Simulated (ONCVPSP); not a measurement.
**Pseudopotential generation for tantalum: ONCV, PBEsol**

Task: generate the file, and judge it by its errors in other configurations, its logarithmic derivatives, its ghosts and its cutoff.

Program: ONCVPSP 4.0.1.1 (patched build). Reference atom: PBEsol, scalar-relativistic, spherical and spin-unpolarised. All values are calculated.

### Step 1. The design

Typed settings, in words:

* element: tantalum (Ta, Z = 73)
* type: optimised norm-conserving Vanderbilt (ONCV)
* frozen core: [Xe]
* valence charge: 19
* reference configuration: 4f14 5d3 6s1 (charge +1)
* partial waves: 6s: rc 2.85 bohr, ncon 3, nbas 6, qcut 2.1 1/bohr, 3 projectors, debl 3.9 Ha; p scattering state at 0.36 Ha: rc 2.40 bohr, ncon 4, nbas 8, qcut 2.8 1/bohr, 2 projectors, debl 2.2 Ha; 5d: rc 2.60 bohr, ncon 4, nbas 9, qcut 5.7 1/bohr, 2 projectors, debl 2.4 Ha; 4f: rc 0.70 bohr, ncon 4, nbas 9, qcut 23.8 1/bohr, local
* local potential: the f channel
* core correction: Teter function, fcfact 3.5, rcfact 1.5

### Step 2. Generating the potential

Contents of Ta.dat:

```
# ATOM AND REFERENCE CONFIGURATION
# atsym  z   nc   nv     iexc    psfile
  Ta 73.00   11    3  -116133      upf
#
#   n    l    f
    1    0    2.00
    2    0    2.00
    2    1    6.00
    3    0    2.00
    3    1    6.00
    3    2   10.00
    4    0    2.00
    4    1    6.00
    4    2   10.00
    5    0    2.00
    5    1    6.00
    4    3   14.00
    5    2    3.00
    6    0    1.00
#
# PSEUDOPOTENTIAL AND OPTIMIZATION
# lmax
    3
#
#   l,   rc,      ep,       ncon, nbas, qcut
    0    2.85    0.00    3    6    2.10
    1    2.40    0.36    4    8    2.80
    2    2.60    0.00    4    9    5.70
    3    0.70    0.00    4    9   23.80
#
# LOCAL POTENTIAL
# lloc, lpopt,  rc(5),   dvloc0
    3    5    0.70    0.00
#
# VANDERBILT-KLEINMAN-BYLANDER PROJECTORs
# l, nproj, debl
    0    3    3.90
    1    2    2.20
    2    2    2.40
    3    0    1.20
#
# MODEL CORE CHARGE
# icmod, fcfact, rcfact
    3    3.50    1.50
#
# LOG DERIVATIVE ANALYSIS
# epsh1, epsh2, depsh
   -3.00    5.00    0.02
#
# OUTPUT GRID
# rlmax, drl
    6.00    0.01
#
# TEST CONFIGURATIONS
# ncnf
    4
# nvcnf
#   n    l    f
    3
    4    3   14.00
    5    2    3.00
    6    0    2.00
#
    3
    4    3   14.00
    5    2    3.00
    6    0    0.00
#
    3
    4    3   14.00
    5    2    2.00
    6    0    0.00
#
    3
    4    3   14.00
    5    2    4.00
    6    0    1.00
#
```

Run with:

```console
$ oncvpsp.x < Ta.dat > Ta.out
```

What the program wrote to Ta.out (without the consistency checks and plot data):

```text
ONCVPSP  (Optimized Norm-Conservinng Vanderbilt PSeudopotential)
scalar-relativistic version 4.0.1.1, modified

#   n    l    f        energy (Ha)
    1    0    2.00    -2.4752207E+03
    2    0    2.00    -4.2549778E+02
    2    1    6.00    -3.7293238E+02
    3    0    2.00    -9.7670605E+01
    3    1    6.00    -8.2039339E+01
    3    2   10.00    -6.3799703E+01
    4    0    2.00    -2.0113101E+01
    4    1    6.00    -1.4985476E+01
    4    2   10.00    -8.4250833E+00
    5    0    2.00    -2.9493841E+00
    5    1    6.00    -1.7146864E+00
    4    3   14.00    -1.1743611E+00
    5    2    3.00    -3.8708451E-01
    6    0    1.00    -4.2848476E-01

Reference configufation results
  iterations    33
  all-electron total energy (Ha)   -1.55995965D+04

Begin loop to  construct optimized pseudo wave functions
and semi-local pseudopoentials for all angular momenta

   Wellstate for l =  0  n = 10
     eigenvalue =   3.4715
     asymptotic potential =   3.9715
     half-point radius =  5.3116

   Wellstate for l =  0  n = 11
     eigenvalue =   7.3715
     asymptotic potential =   7.8715
     half-point radius =  4.4916

Calculating optimized projector #   1

 for l=   0

    Fraction of norm inside rc  0.460371
    Optimizing pswf for qcut=   2.10 a_B^-1,  ecut=   2.21 Ha
    Residual kinetic energy error=  3.42D-03 Ha

    Energy error per electron        Cutoff
         Ha          eV             Ha
         0.01000     0.27211        1.63
         0.00100     0.02721        5.04
         0.00010     0.00272       11.56
         0.00001     0.00027       23.59

Calculating optimized projector #   2

 for l=   0

    Fraction of norm inside rc  0.124143
    Optimizing pswf for qcut=   2.10 a_B^-1,  ecut=   2.21 Ha
    Residual kinetic energy error=  5.75D-01 Ha

    Energy error per electron        Cutoff
         Ha          eV             Ha
         0.01000     0.27211       13.05
         0.00100     0.02721       17.74
         0.00010     0.00272       34.81
         0.00001     0.00027       75.05

Calculating optimized projector #   3

 for l=   0

    Fraction of norm inside rc  0.111892
    Optimizing pswf for qcut=   2.10 a_B^-1,  ecut=   2.21 Ha
    Residual kinetic energy error=  1.20D+00 Ha

    Energy error per electron        Cutoff
         Ha          eV             Ha
         0.01000     0.27211       16.17
         0.00100     0.02721       19.27
         0.00010     0.00272       21.97
         0.00001     0.00027       49.01

WARNING wellstate: moderately localized bound state found for n= 6 l=  1
WARNING scattering state with energy  0.05000000
WARNING will be used for the first projector

   Wellstate for l =  1  n =  7
     eigenvalue =   0.0500
     asymptotic potential =   0.5500
     half-point radius = 10.3204

   Wellstate for l =  1  n =  8
     eigenvalue =   2.2500
     asymptotic potential =   2.7500
     half-point radius =  4.2653

Calculating optimized projector #   1

 for l=   1

    Fraction of norm inside rc  0.066412
    Optimizing pswf for qcut=   2.80 a_B^-1,  ecut=   3.91 Ha
    Residual kinetic energy error=  2.40D-03 Ha

    Energy error per electron        Cutoff
         Ha          eV             Ha
         0.01000     0.27211        0.99
         0.00100     0.02721       16.69
         0.00010     0.00272       34.05
         0.00001     0.00027       45.71

Calculating optimized projector #   2

 for l=   1

    Fraction of norm inside rc  0.141198
    Optimizing pswf for qcut=   2.80 a_B^-1,  ecut=   3.91 Ha
    Residual kinetic energy error=  1.83D-01 Ha

    Energy error per electron        Cutoff
         Ha          eV             Ha
         0.01000     0.27211       40.62
         0.00100     0.02721       47.97
         0.00010     0.00272       63.09
         0.00001     0.00027       95.44

   Wellstate for l =  2  n =  8
     eigenvalue =   2.0129
     asymptotic potential =   2.5129
     half-point radius =  5.1180

Calculating optimized projector #   1

 for l=   2

    Fraction of norm inside rc  0.757031
    Optimizing pswf for qcut=   5.70 a_B^-1,  ecut=  16.27 Ha
    Residual kinetic energy error=  9.16D-07 Ha

    Energy error per electron        Cutoff
         Ha          eV             Ha
         0.01000     0.27211        8.58
         0.00100     0.02721       11.09
         0.00010     0.00272       13.07
         0.00001     0.00027       14.67

Calculating optimized projector #   2

 for l=   2

    Fraction of norm inside rc  0.163720
    Optimizing pswf for qcut=   5.70 a_B^-1,  ecut=  16.27 Ha
    Residual kinetic energy error=  1.26D-05 Ha

    Energy error per electron        Cutoff
         Ha          eV             Ha
         0.01000     0.27211        9.98
         0.00100     0.02721       12.58
         0.00010     0.00272       14.55
         0.00001     0.00027       17.49

Calculating optimized projector #   1

 for l=   3

    Fraction of norm inside rc  0.668716
    Optimizing pswf for qcut=  23.82 a_B^-1,  ecut= 283.77 Ha
    Residual kinetic energy error=  2.64D-05 Ha

    Energy error per electron        Cutoff
         Ha          eV             Ha
         0.01000     0.27211      219.23
         0.00100     0.02721      247.60
         0.00010     0.00272      269.85
         0.00001     0.00027      481.16

Construct Vanderbilt / Kleinmman-Bylander projectors

B matrix Hermiticity error, ll=   0
   1   2   -1.2761E-04
   1   3    2.8767E-04
   2   3    1.8371E-04

  Orthonormal projector coefficients  4.8412E+01  5.7282E+00  1.1603E+00

B matrix Hermiticity error, ll=   1
   1   2    7.7345E-05

  Orthonormal projector coefficients  2.5597E+01  2.6405E+00

B matrix Hermiticity error, ll=   2
   1   2    1.3559E-04

  Orthonormal projector coefficients  8.7954E+00 -3.3040E+00

Model core correction analysis
  based on d2Exc/dn_idn_j

d2excae - all-electron derivatives

   -2.377822D-02   -2.913580D-03   -1.077819D-03
   -2.913537D-03   -2.032174D-02   -1.786494D-02
   -1.077757D-03   -1.785771D-02   -3.359364D-02

d2excps - pseudofunction derivatives with no core correction

   -5.032641D-02   -4.891111D-03   -8.870233D-04
   -4.890711D-03   -3.205687D-02   -2.158711D-02
   -8.869855D-04   -2.157772D-02   -3.484586D-02

rms 2nd derivative error    9.886428E-03

rmatch, rhocmatch    1.8648    0.6054

Teter function model core charge with specified parameters

d2excps - pseudofunction derivatives with core correction

   -4.908211D-02   -3.997857D-03   -7.483837D-04
   -3.997787D-03   -2.246746D-02   -1.683402D-02
   -7.483576D-04   -1.682970D-02   -2.974962D-02

rms 2nd derivative error    8.591696E-03

Pseudoatom total energy -183.879243

Diagnostic tests using Vanderbilt-Kleinman-Bylander pseudopotentials
  1 or more projectors used as specified by nproj input data

   l    rcore       rmatch      e in        delta e   norm test  slope test

   0   2.8515398   2.9381188  -0.4284848   0.0000271   1.0000387   1.0004690
   0   2.8515398   2.9381188   3.4715152   0.0003664   1.0003357   1.0003357
   0   2.8515398   2.9381188   7.3715152  -0.0001077   1.0000063   1.0000063

   1   2.4117705   2.4849971   0.0500000   0.0000049   1.0001435   1.0001435
   1   2.4117705   2.4849971   2.2500000  -0.0000011   1.0002914   1.0002914

   2   2.6068121   2.6859606  -0.3870845  -0.0000010   1.0000437   1.0000470
   2   2.6068121   2.6859606   2.0129155   0.0000175   1.0000896   1.0000896

   3   0.7033184   0.7246726  -1.1743611   0.0002017   1.0000309   0.9998856

 Testing for bound ghosts
   n   l    E NL Schr. Eq   E Basis Diag.   E Cutoff

       0                      -51.240468     23.00  WARNING - GHOST(-)
       0                       -8.698328     23.00  WARNING - GHOST(-)
   1   0       -0.428458       -0.428091     23.00

       1                      -39.815121     51.50  WARNING - GHOST(-)
       1                       -1.922763     51.50  WARNING - GHOST(-)
       1                       -0.227388     51.50  WARNING - GHOST(-)

       2                      -20.274030     65.26  WARNING - GHOST(-)
   3   2       -0.387086       -0.386629     65.26

 Testing for highly-localized positive-energy ghosts
       l    <radius>/rc     E Basis Diag.   E Cutoff

       0        0.378371        7.723055     23.00  WARNING - GHOST(+)

Test configuration 0

   n   l     f        eae           eps        diff
   1   0  2.0000-2475.22065207
   2   0  2.0000 -425.49777891
   2   1  6.0000 -372.93238287
   3   0  2.0000  -97.67060523
   3   1  6.0000  -82.03933869
   3   2 10.0000  -63.79970284
   4   0  2.0000  -20.11310129
   4   1  6.0000  -14.98547570
   4   2 10.0000   -8.42508333
   5   0  2.0000   -2.94938407
   5   1  6.0000   -1.71468639
   4   3 14.0000   -1.17436111   -1.17415940    2.02D-04
   5   2  3.0000   -0.38708451   -0.38708553   -1.02D-06
   6   0  1.0000   -0.42848476   -0.42845767    2.71D-05

    Total energies and differences
      AE_ref= -1.55995965D+04  AE_tst= -1.55995965D+04  dif=  0.00D+00
      PS_ref= -1.83879243D+02  PS_tst= -1.83879243D+02  dif= -4.55D-13
      PSP excitation error=  4.55D-13

Test configuration 1

   n   l     f        eae           eps        diff
   1   0  2.0000-2474.95329610
   2   0  2.0000 -425.23221155
   2   1  6.0000 -372.66675161
   3   0  2.0000  -97.40491763
   3   1  6.0000  -81.77364814
   3   2 10.0000  -63.53412610
   4   0  2.0000  -19.84736048
   4   1  6.0000  -14.71977069
   4   2 10.0000   -8.15949377
   5   0  2.0000   -2.68386489
   5   1  6.0000   -1.44852857
   4   3 14.0000   -0.90886811   -0.91253965   -3.67D-03
   5   2  3.0000   -0.13305646   -0.13240920    6.47D-04
   6   0  2.0000   -0.20104675   -0.19981953    1.23D-03

    Total energies and differences
      AE_ref= -1.55995965D+04  AE_tst= -1.55999090D+04  dif= -3.13D-01
      PS_ref= -1.83879243D+02  PS_tst= -1.84191012D+02  dif= -3.12D-01
      PSP excitation error= -7.98D-04

Test configuration 2

   n   l     f        eae           eps        diff
   1   0  2.0000-2475.53019363
   2   0  2.0000 -425.80487387
   2   1  6.0000 -373.23957773
   3   0  2.0000  -97.97747807
   3   1  6.0000  -82.34621868
   3   2 10.0000  -64.10648313
   4   0  2.0000  -20.42005018
   4   1  6.0000  -15.29240130
   4   2 10.0000   -8.73188249
   5   0  2.0000   -3.25551570
   5   1  6.0000   -2.02035430
   4   3 14.0000   -1.48090065   -1.48130626   -4.06D-04
   5   2  3.0000   -0.67342967   -0.67867508   -5.25D-03

    Total energies and differences
      AE_ref= -1.55995965D+04  AE_tst= -1.55990461D+04  dif=  5.50D-01
      PS_ref= -1.83879243D+02  PS_tst= -1.83325837D+02  dif=  5.53D-01
      PSP excitation error= -3.00D-03

Test configuration 3

   n   l     f        eae           eps        diff
   1   0  2.0000-2475.99542761
   2   0  2.0000 -426.27188003
   2   1  6.0000 -373.70662739
   3   0  2.0000  -98.44125399
   3   1  6.0000  -82.81001753
   3   2 10.0000  -64.57084315
   4   0  2.0000  -20.88374210
   4   1  6.0000  -15.75631864
   4   2 10.0000   -9.19613166
   5   0  2.0000   -3.71461076
   5   1  6.0000   -2.46886269
   4   3 14.0000   -1.94413165   -1.96381430   -1.97D-02
   5   2  2.0000   -1.07050603   -1.08454319   -1.40D-02

    Total energies and differences
      AE_ref= -1.55995965D+04  AE_tst= -1.55981784D+04  dif=  1.42D+00
      PS_ref= -1.83879243D+02  PS_tst= -1.82448574D+02  dif=  1.43D+00
      PSP excitation error= -1.26D-02

Test configuration 4

   n   l     f        eae           eps        diff
   1   0  2.0000-2474.89379720
   2   0  2.0000 -425.16953593
   2   1  6.0000 -372.60417891
   3   0  2.0000  -97.34307194
   3   1  6.0000  -81.71180257
   3   2 10.0000  -63.47198828
   4   0  2.0000  -19.78535318
   4   1  6.0000  -14.65761439
   4   2 10.0000   -8.09702364
   5   0  2.0000   -2.62169379
   5   1  6.0000   -1.39091204
   4   3 14.0000   -0.84637614   -0.84023586    6.14D-03
   5   2  4.0000   -0.09793409   -0.09699487    9.39D-04
   6   0  1.0000   -0.18337296   -0.18272794    6.45D-04

    Total energies and differences
      AE_ref= -1.55995965D+04  AE_tst= -1.55998320D+04  dif= -2.36D-01
      PS_ref= -1.83879243D+02  PS_tst= -1.84113932D+02  dif= -2.35D-01
      PSP excitation error= -8.44D-04
```

Run time: 5.2 s. Hardware: 1 thread of AMD EPYC 9R45, shared host.

The projector energies used in the p channel were 0.050, 2.250 Ha; the program set a typed value aside.

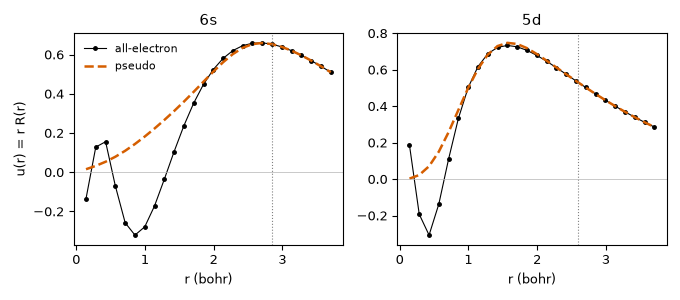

Bound waves of the atom and their pseudo partners (6s, 5d), with the matching radii dotted. The curves join 26 sampled radii, too few to resolve the innermost nodes.

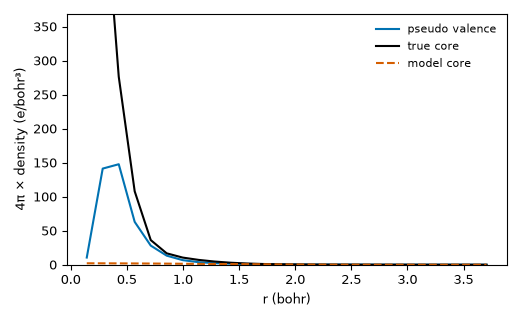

Valence density, true core and model core. The true core is left out near the nucleus, where the program caps it.

### Step 3. Transferability, from the output's test configurations

The tests as a table, with energies relative to 4f14 5d3 6s1.

```tsv
valence configuration	charge	ΔE all-electron (eV)	error AE − PS (meV)
4f14 5d3 6s2	0	-8.505	-22
4f14 5d3 6s0	+2	14.977	-82
4f14 5d2 6s0	+3	38.588	-343
4f14 5d4 6s1	0	-6.409	-23
```

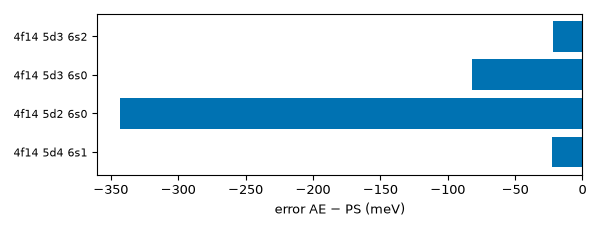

Error of the potential in each test configuration.

### Step 4. Scattering by logarithmic derivatives

Taken from the files of the generation run. The phase is arctan(r·R′/R) of the radial function R, unwrapped, with energies in Ha. A pole is an energy at which the radial function vanishes at the test radius. The pseudo phase is shifted by a multiple of π to meet the all-electron one at the reference energy. Levels narrower than the energy grid can be missing from the poles. The last column is the largest difference on the grid between −0.5 and +0.5 Ha.

```tsv
channel	radius (bohr)	reference (Ha)	poles AE	poles PS	window around the reference with phases within 0.05 rad (Ha)	largest difference near zero (rad)
s	2.89	-0.43	-2.94, 0.47, 4.31	0.47, 4.30	above -2.9	0.001
p	2.44	0.05	-1.62, 2.39	-1.88, 2.38, 3.98	-1.1 to 3.0	0.014
d	2.64	-0.39	-0.05, 3.17	-0.05, 3.17	below 5.0	0.001
f	0.71	-1.17	3.56	4.01	the whole range	0.004
```

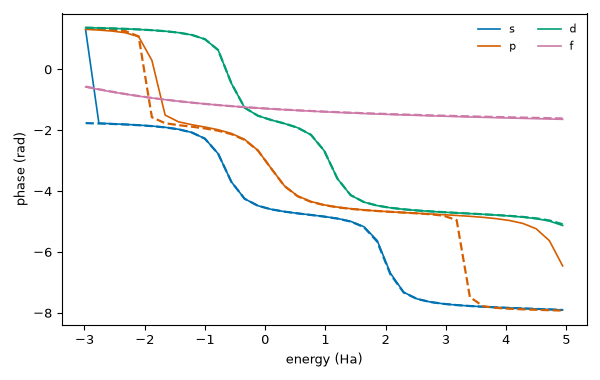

Phases by channel: all-electron solid, pseudo dashed.

### Step 5. Convergence and ghost test

From the same output: the cutoffs (Ha) at which the residual kinetic energy of the hardest occupied pseudo-wave falls to 1 and 0.1 mHa per electron are 248 Ha and 270 Ha.

The program's own ghost test: GHOST(-) flagged for s at -1394.3 eV, s at -236.7 eV, p at -1083.4 eV, p at -52.3 eV, d at -551.7 eV (a further GHOST(-) flag falls on a real empty level of the atom); GHOST(+) flagged for s at 210.2 eV.

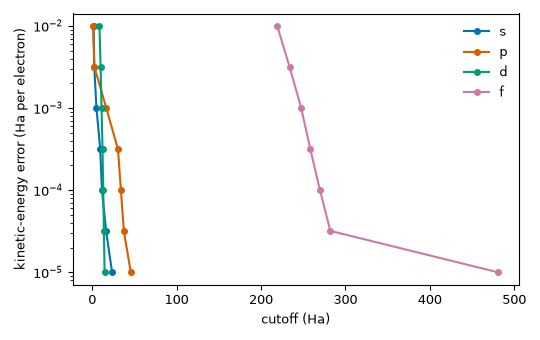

Convergence profile of the first projector's wave in each channel.

### Step 6. Results

```
                                                quantity                                                                           value
  cutoffs for 1 and 0.1 mHa per electron, occupied waves                                                               248 Ha and 270 Ha
                                            bound ghosts  s at -1394.32 eV, s at -236.69 eV, p at -1083.42 eV, p at -52.32 eV and 1 more
                                          GHOST(+) flags                                                                     s at 210 eV
                            largest test error (AE − PS)                                                      -343 meV, for 4f14 5d2 6s0
largest phase difference near zero energy, channels read                                                                       0.014 rad
 rms error of d²Exc/dn², without and with the model core                                                               9.89 and 8.59 mHa
                 projector energies reset by the program                                                              p: 0.050, 2.250 Ha
```

In words: It has a bound ghost (s, p, d), a state that the atom doesn't have, and that rules the file out. The worst unpolarised test, 4f14 5d2 6s0, is off by 343 meV on 38.6 eV; by total energies transferability rates as poor. It counts as very hard, with 248 Ha needed at the looser tolerance. At the looser tolerance the 4f wave is the slowest; 5d needs 11 Ha. Near zero energy the phases of the channels with partial waves agree within 0.014 rad. The program also flags highly localised states, GHOST(+) (s). All of this concerns the isolated atom, not yet a solid.
